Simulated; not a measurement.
Nudged elastic band, with input and output: CH2AlNSe

- system: CH2AlNSe
- method: UKS PBE/def2-SVP

It belongs to a series of runs on one base structure; here: band between the two ends.

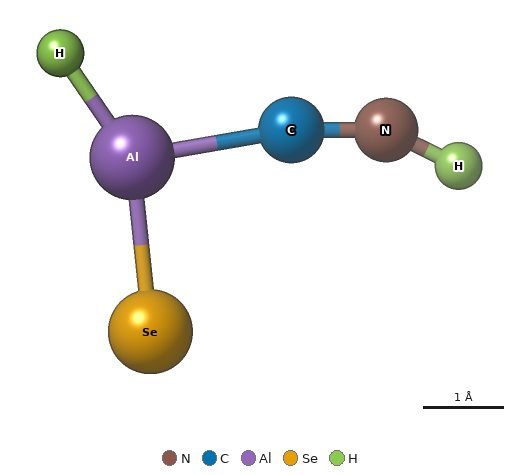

The starting structure (ball-and-stick view, seen on its broad side). Sticks mark near contacts. Bond lengths as drawn: Al–C 2.03 Å, Al–H 1.59 Å, Al–Se 2.20 Å, C–N 1.19 Å and H–N 1.02 Å.

The input
```yaml
crystal:
  periodic: [false, false, false]
  atoms:
    - { symbol: "N", position_ang: [0.520855, 0.663074, -1.588028] }
    - { symbol: C, position_ang: [0.311328, 0.42237, -0.442963] }
    - { symbol: Al, position_ang: [-0.221029, -0.262752, 1.38739] }
    - { symbol: Se, position_ang: [-1.317423, -1.981996, 0.574389] }
    - { symbol: H, position_ang: [0.448117, 0.484533, -2.586718] }
    - { symbol: H, position_ang: [0.300252, 0.610771, 2.60973] }
magnetization:
  spin_polarized: true
basis:
  gaussian: { orbitals: def2-SVP }
hamiltonian:
  xc: pbe
neb:
  order_check: false
  images: 5
  f_tol: 0.03
  max_iterations: 60
  final_atoms:
    - { symbol: "N", position_ang: [0.34115127, 0.35781741, -2.09828945] }
    - { symbol: C, position_ang: [0.21561134, 0.25681029, -0.91764192] }
    - { symbol: Al, position_ang: [0.44141262, 0.73673238, 1.13654421] }
    - { symbol: Se, position_ang: [-0.8578313, -1.21453927, 1.6685084] }
    - { symbol: H, position_ang: [0.6626654, 0.77506679, -2.96886901] }
    - { symbol: H, position_ang: [-0.76090933, -0.9758876, 3.13354778] }
  initial_path:
    images:
      - { positions_ang: [[0.520855, 0.663074, -1.588028], [0.311328, 0.42237, -0.442963], [-0.221029, -0.262752, 1.38739], [-1.317423, -1.981996, 0.574389], [0.448117, 0.484533, -2.586718], [0.300252, 0.610771, 2.60973]] }
      - { positions_ang: [[0.45558735, 0.43731222, -1.66559396], [0.1951533, 0.25079135, -0.49586717], [-0.2146788, 0.10353156, 1.34528753], [-1.06546768, -1.71969261, 0.67504326], [0.49610201, 0.62364731, -2.46991783], [0.1754038, 0.24041016, 2.56484817]] }
      - { positions_ang: [[0.3903197, 0.21155045, -1.74315992], [0.07897861, 0.07921269, -0.54877133], [-0.20832859, 0.46981512, 1.30318505], [-0.81351235, -1.45738921, 0.77569753], [0.54408703, 0.76276162, -2.35311766], [0.05055561, -0.12995067, 2.51996634]] }
      - { positions_ang: [[0.32505205, -0.01421133, -1.82072588], [-0.03719609, -0.09236596, -0.6016755], [-0.20197839, 0.83609868, 1.26108258], [-0.56155703, -1.19508582, 0.87635179], [0.59207204, 0.90187594, -2.23631749], [-0.07429259, -0.50031151, 2.4750845]] }
      - { positions_ang: [[0.33041846, 0.10979825, -1.91324707], [0.04707305, 0.02402612, -0.70699764], [0.01248528, 0.80297658, 1.21956979], [-0.66031512, -1.2015703, 1.14040399], [0.61560316, 0.85960622, -2.48050133], [-0.30316483, -0.65883687, 2.69457226]] }
      - { positions_ang: [[0.33578487, 0.23380783, -2.00576826], [0.1313422, 0.1404182, -0.81231978], [0.22694895, 0.76985448, 1.178057], [-0.75907321, -1.20805479, 1.4044562], [0.63913428, 0.81733651, -2.72468517], [-0.53203708, -0.81736223, 2.91406002]] }
      - { positions_ang: [[0.34115127, 0.35781741, -2.09828945], [0.21561134, 0.25681029, -0.91764192], [0.44141262, 0.73673238, 1.13654421], [-0.8578313, -1.21453927, 1.6685084], [0.6626654, 0.77506679, -2.96886901], [-0.76090933, -0.9758876, 3.13354778]] }
```

Run on 2 threads of Intel Xeon (Granite Rapids), 16 GiB of memory available, shared host.

Command:
```bash
dft run input.yaml --threads 2 --pin off --max-ram 3072MiB --backend cpu --events-out ev --progress --plain --runs-dir out
```

The program's output
```
Engine: dft, x86_64-unknown-linux-gnu
Functional definition: PBE
  parameter kappa = 0.804
  parameter beta = 0.06672455060314922
  exchange = pbe_x(kappa = kappa, mu = beta*pi^2/3)
  correlation = pbe_c(beta = beta)
985 factors; their error is unknown
mean field evaluation 1: about -74473.3985 eV, gradient 2.8e1 eV
mean field evaluation 2: about -74464.8250 eV, gradient 4.9e1 eV
mean field evaluation 4: about -74476.9308 eV, gradient 7.3e0 eV
mean field evaluation 8: about -74477.3718 eV, gradient 1.7e-1 eV
mean field evaluation 16: about -74477.2424 eV, gradient 5.1e-4 eV
mean field -74477.24244084 eV, -2736.9881772128 hartree, gradient 2.3e-5 eV, S^2 0.000000; 1 other end points of the search recorded, 0 dependent functions left out
the calculation of the forces begins
reference -74477.24247430 eV, -2736.9881784423 hartree; 31, 31 occupied and 57, 57 virtual orbitals, 985 factors
985 factors; their error is unknown
mean field evaluation 32: about -74476.8855 eV, gradient 2.2e-1 eV
mean field -74476.75926716 eV, -2736.9704209075 hartree, gradient 1.4e-5 eV, S^2 0.000000; 2 other end points of the search recorded, 0 dependent functions left out
[... from here on the field's lines of each further geometry are left out, up to the last ...]
NEB iter   1: max|band force component| = 1.702e1 eV/Å  barrier→ = 4.1816 eV  barrier← = 3.6984 eV  Δτ_max = 0.2000 Å  (492 SCF iters)
NEB iter   2: max|band force component| = 2.712e0 eV/Å  barrier→ = 2.4135 eV  barrier← = 1.9303 eV  Δτ_max = 0.2000 Å  (200 SCF iters)
NEB iter   3: max|band force component| = 2.812e0 eV/Å  barrier→ = 1.6873 eV  barrier← = 1.2041 eV  Δτ_max = 0.1046 Å  (184 SCF iters)
NEB iter   4: max|band force component| = 1.777e0 eV/Å  barrier→ = 1.5265 eV  barrier← = 1.0434 eV  Δτ_max = 0.1003 Å  (187 SCF iters)
NEB iter   5: max|band force component| = 8.090e-1 eV/Å  barrier→ = 1.4817 eV  barrier← = 0.9985 eV  Δτ_max = 0.2000 Å  (183 SCF iters)
NEB iter   6: max|band force component| = 8.748e-1 eV/Å  barrier→ = 1.4696 eV  barrier← = 0.9865 eV  Δτ_max = 0.1004 Å  (182 SCF iters)
NEB iter   7: max|band force component| = 6.178e-1 eV/Å  barrier→ = 1.4574 eV  barrier← = 0.9742 eV  Δτ_max = 0.1021 Å  (173 SCF iters)
NEB iter   8: max|band force component| = 3.244e-1 eV/Å  barrier→ = 1.4533 eV  barrier← = 0.9701 eV  CI = image 3  Δτ_max = 0.0998 Å  (171 SCF iters)
NEB iter   9: max|band force component| = 4.037e-1 eV/Å  barrier→ = 1.4562 eV  barrier← = 0.9730 eV  CI = image 3  Δτ_max = 0.0501 Å  (178 SCF iters)
NEB iter  10: max|band force component| = 1.950e-1 eV/Å  barrier→ = 1.4560 eV  barrier← = 0.9729 eV  CI = image 3  Δτ_max = 0.0549 Å  (169 SCF iters)
NEB iter  11: max|band force component| = 1.299e-1 eV/Å  barrier→ = 1.4560 eV  barrier← = 0.9728 eV  CI = image 3  Δτ_max = 0.1008 Å  (170 SCF iters)
NEB iter  12: max|band force component| = 1.470e-1 eV/Å  barrier→ = 1.4560 eV  barrier← = 0.9728 eV  CI = image 3  Δτ_max = 0.0357 Å  (163 SCF iters)
NEB iter  13: max|band force component| = 7.532e-2 eV/Å  barrier→ = 1.4560 eV  barrier← = 0.9728 eV  CI = image 3  Δτ_max = 0.0191 Å  (150 SCF iters)
NEB iter  14: max|band force component| = 3.470e-2 eV/Å  barrier→ = 1.4560 eV  barrier← = 0.9728 eV  CI = image 3  Δτ_max = 0.0497 Å  (146 SCF iters)
NEB iter  15: max|band force component| = 7.151e-2 eV/Å  barrier→ = 1.4560 eV  barrier← = 0.9728 eV  CI = image 3  Δτ_max = 0.0249 Å  (146 SCF iters)
NEB iter  16: max|band force component| = 8.747e-2 eV/Å  barrier→ = 1.4560 eV  barrier← = 0.9728 eV  CI = image 3  Δτ_max = 0.0125 Å  (140 SCF iters)
NEB iter  17: max|band force component| = 3.769e-2 eV/Å  barrier→ = 1.4560 eV  barrier← = 0.9728 eV  CI = image 3  Δτ_max = 0.0251 Å  (130 SCF iters)
NEB iter  18: max|band force component| = 3.484e-2 eV/Å  barrier→ = 1.4560 eV  barrier← = 0.9728 eV  CI = image 3  Δτ_max = 0.0041 Å  (135 SCF iters)
NEB iter  19: max|band force component| = 3.676e-2 eV/Å  barrier→ = 1.4560 eV  barrier← = 0.9728 eV  CI = image 3  Δτ_max = 0.0021 Å  (118 SCF iters)
the calculation of the forces begins
reference -74476.49559869 eV, -2736.9607312700 hartree; 31, 31 occupied and 57, 57 virtual orbitals, 985 factors
985 factors; their error is unknown
mean field evaluation 928: about -74475.7864 eV, gradient 4.0e-2 eV
mean field -74475.78645213 eV, -2736.9346706144 hartree, gradient 1.4e-5 eV, S^2 0.000000; 2 other end points of the search recorded, 0 dependent functions left out
the calculation of the forces begins
reference -74475.78648523 eV, -2736.9346718311 hartree; 31, 31 occupied and 57, 57 virtual orbitals, 985 factors
NEB iter  20: max|band force component| = 2.569e-2 eV/Å  barrier→ = 1.4560 eV  barrier← = 0.9728 eV  CI = image 3  Δτ_max = 0.0000 Å  (312 SCF iters)
```

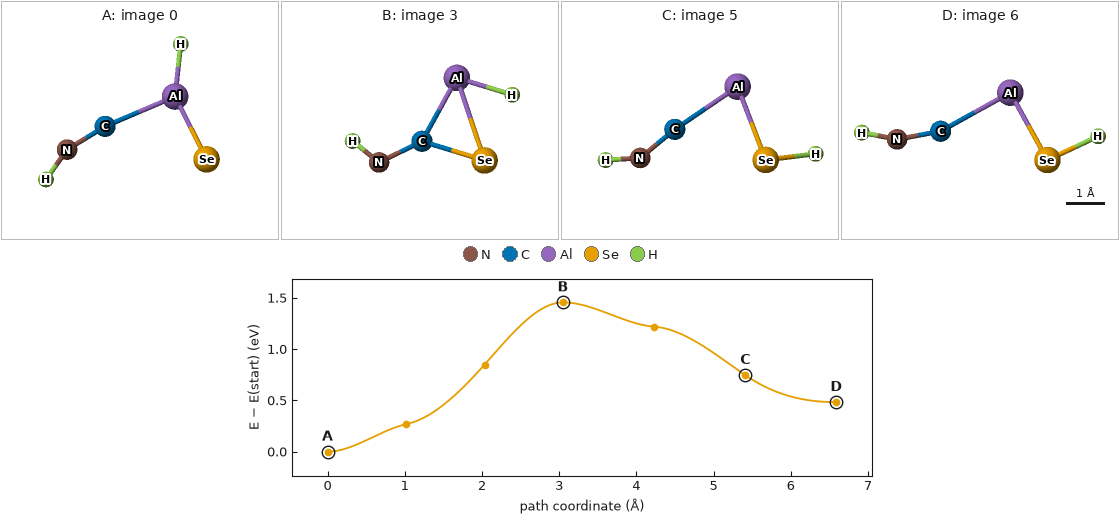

Images of the last band (counted from 0; ball-and-stick, seen at a tilt) above the energy along the path; the line is a cubic interpolation that uses the forces. The highest image is number 3, 1.456 eV above the start and 0.973 eV above the end (the climbing image); the end lies 0.483 eV above the start. The path is 6.59 Å long. The band converged in 20 iterations.

```
Total energy: -74475.78648523 eV, -2736.9346718311 hartree
Atom 0 at     0.202626    -0.042353    -1.714897 Å, force     0.000000    -0.000006    -0.000019 eV/Å
Atom 1 at     0.030611    -0.129479    -0.455756 Å, force    -0.000003    -0.000010     0.000001 eV/Å
Atom 2 at     0.116170     1.017082     1.241002 Å, force     0.000004     0.000012    -0.000001 eV/Å
Atom 3 at    -0.463099    -1.570466     0.650456 Å, force     0.000002     0.000008     0.000004 eV/Å
Atom 4 at     0.476061     0.916937    -1.988087 Å, force     0.000001     0.000007     0.000006 eV/Å
Atom 5 at    -0.320269    -0.255721     2.221081 Å, force    -0.000004    -0.000011     0.000009 eV/Å
Dipole moment:     0.087288     0.467265     0.251870 e Å
this run last wrote the band of iteration 20 to [file]
```

The last band as extended XYZ (Å, eV, eV/Å)
```
6
Properties=species:S:1:pos:R:3:forces:R:3 image=0 energy=-74477.24244
N     0.5209    0.6631   -1.5880    0.0008   0.0013   0.0090
C     0.3113    0.4224   -0.4430    0.0002  -0.0002  -0.0044
Al   -0.2210   -0.2628    1.3874    0.0008   0.0016   0.0010
Se   -1.3174   -1.9820    0.5744   -0.0001  -0.0004  -0.0004
H     0.4481    0.4845   -2.5867   -0.0012  -0.0015  -0.0032
H     0.3003    0.6108    2.6097   -0.0004  -0.0008  -0.0020
6
Properties=species:S:1:pos:R:3:forces:R:3 image=1 energy=-74476.97472
N     0.2029    0.1718   -1.7663    0.0210   0.0335   0.0189
C     0.1087    0.1090   -0.5489    0.0334   0.0519   0.0130
Al   -0.1236   -0.1186    1.3710   -0.0810  -0.1226   0.0229
Se   -1.1955   -1.8229    0.4409   -0.0538  -0.0819   0.0064
H     0.7223    0.9373   -2.2194    0.0127   0.0175  -0.0305
H     0.3273    0.6594    2.6765    0.0677   0.1016  -0.0307
6
Properties=species:S:1:pos:R:3:forces:R:3 image=2 energy=-74476.39327
N     0.1453    0.0462   -1.8457    0.0396   0.0633  -0.1284
C    -0.0114   -0.1180   -0.6062    0.0067  -0.0050  -0.1540
Al    0.1525    0.4300    1.2769   -0.2588  -0.5117   0.0152
Se   -0.8017   -1.5683    0.3895   -0.0438  -0.1168  -0.2525
H     0.6085    0.9387   -2.0710    0.0400   0.0684  -0.0921
H    -0.0511    0.2075    2.8102    0.2163   0.5017   0.6119
6
Properties=species:S:1:pos:R:3:forces:R:3 image=3 energy=-74475.78645
N     0.2026   -0.0424   -1.7149    0.0000   0.0000   0.0000
C     0.0306   -0.1295   -0.4558    0.0000   0.0000   0.0000
Al    0.1162    1.0171    1.2410    0.0000   0.0000   0.0000
Se   -0.4631   -1.5705    0.6505    0.0000   0.0000   0.0000
H     0.4761    0.9169   -1.9881    0.0000   0.0000   0.0000
H    -0.3203   -0.2557    2.2211    0.0000   0.0000   0.0000
6
Properties=species:S:1:pos:R:3:forces:R:3 image=4 energy=-74476.02326
N     0.2338   -0.1576   -1.6070    0.0049  -0.0081   0.0084
C     0.1191    0.1876   -0.4094    0.0095   0.0299   0.0043
Al   -0.1434    1.4302    1.2075   -0.0321   0.0356  -0.0014
Se   -0.8514   -1.2486    0.9090   -0.0239   0.0234   0.0195
H     0.6135    0.6178   -2.1816    0.0086  -0.0188  -0.0139
H     0.0705   -0.8934    2.0354    0.0331  -0.0621  -0.0169
6
Properties=species:S:1:pos:R:3:forces:R:3 image=5 energy=-74476.49557
N     0.2732    0.1104   -1.8077    0.0796   0.1847  -0.1029
C     0.0126    0.5432   -0.7221   -0.0688   0.2069  -0.1789
Al    0.1549    1.1810    1.2369   -0.0230  -0.1232   0.0064
Se   -0.8340   -1.0707    1.2661    0.1235  -0.0052   0.1944
H     0.7485    0.3930   -2.6610    0.0458  -0.0931  -0.2699
H    -0.3131   -1.2208    2.6416   -0.1571  -0.1700   0.3509
6
Properties=species:S:1:pos:R:3:forces:R:3 image=6 energy=-74476.75927
N     0.3412    0.3578   -2.0983    0.0005  -0.0009   0.0053
C     0.2156    0.2568   -0.9176    0.0006  -0.0025   0.0055
Al    0.4414    0.7367    1.1365   -0.0038  -0.0049  -0.0026
Se   -0.8578   -1.2145    1.6685    0.0005   0.0022  -0.0103
H     0.6627    0.7751   -2.9689   -0.0010   0.0018  -0.0010
H    -0.7609   -0.9759    3.1335    0.0031   0.0043   0.0030
```

Results in brief

- outcome: converged
- highest image above the start: 1.456 eV
- highest image above the end: 0.973 eV
- wall time: 2.4 min (CPU time 4.7 min)
- peak memory: 0.23 GiB

Whether the highest image is a saddle point, and of what order, was not checked.
